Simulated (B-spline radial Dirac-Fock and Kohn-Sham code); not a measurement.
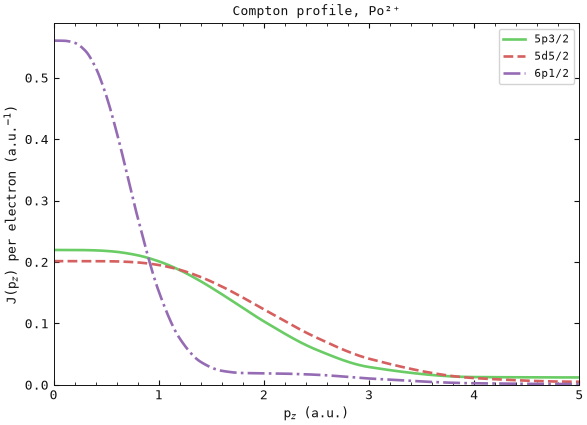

Compton profiles of the subshells 5p3/2, 5d5/2 and 6p1/2, per electron. System: Po²⁺, configuration [Xe] 4f14 5d10 6s2 6p2. Level of theory: the impulse approximation on Dirac–Fock orbitals (average of configuration); calculated with a B-spline radial code. Open shells are averaged over j.

Which of the subshells shown has the highest J(0), and what does that say?

6p1/2, J(0) = 0.561 a.u.⁻¹. J(0) is half the mean of 1/p, so of those shown it has the most weight at low momentum.

Which of them has the largest mean momentum?

5p3/2, ⟨p⟩ = 3.87 a.u.
